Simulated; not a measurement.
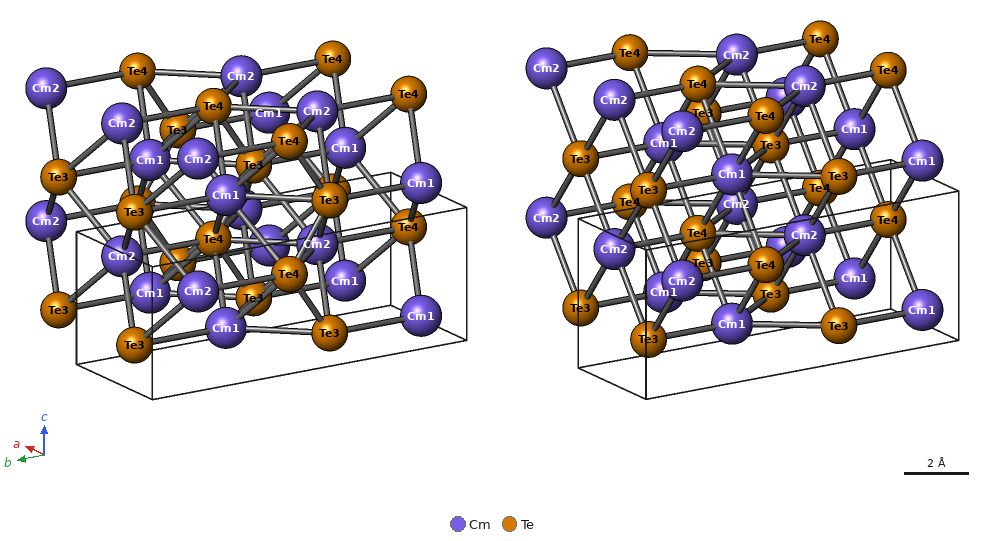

Two geometries of solid CmTe (built on the CrB type) (coarse preliminary run), drawn at one scale. One is the start of a relaxation, the other its converged end. Style: ball-and-stick. Shown: the conventional cell (2 times the calculation's cell), repeated 2 × 1 × 2 with one cell outlined, from a free direction. Lengths and directions refer to the drawn axes.

Theory: DFT LDA, scalar-relativistic, plane waves, PAW. Settings: plane-wave cutoff 420 eV; k-point mesh 4 × 4 × 4; occupations gaussian; smearing width 0.05 eV; collinear spin; cell relaxed at fixed volume; force threshold 0.04 eV/Å; at most 40 steps.

### Which one is relaxed?

The right one is the relaxed one. The energy falls by 829 meV per atom in 8 accepted moves (10 points after the start). Largest force component: 4.8 eV/Å at the start, 0.025 eV/Å at the end. The pressure goes from 2.97 to −2.72 GPa. The line search rejected the trial step at point 7 of the run. At 1 point the geometry stayed and the basis and grid were re-selected for the new cell (energy shift of 1.8 meV per atom at most each time). The largest moves relative to the cell, 0.62 Å, are those of Te3 and Te4. Te3 goes along −b. Largest moves by element: Te 0.62 Å, Cm 0.34 Å. The drawn cell changes at constant volume: a 4.432 → 3.963 Å (−10.6 %), b 11.711 → 11.651 Å (−0.5 %), c 4.367 → 4.908 Å (+12.4 %). Some distances before and after: Te3–Te4 2.648 → 3.666 Å, Cm1–Te3 3.405 → 3.110 Å, Cm1–Te4 3.253 → 3.154 Å, Cm1–Te3 (another image) 3.304 → 3.362 Å. Bonds break: Te3–Te4 (2.65 → 3.67 Å). The space group stays Cmcm (No. 63). The run may lie on a higher electronic state than the lowest, so the end point isn't shown to be the ground-state structure. The run took about 6 core-minutes on a shared host.
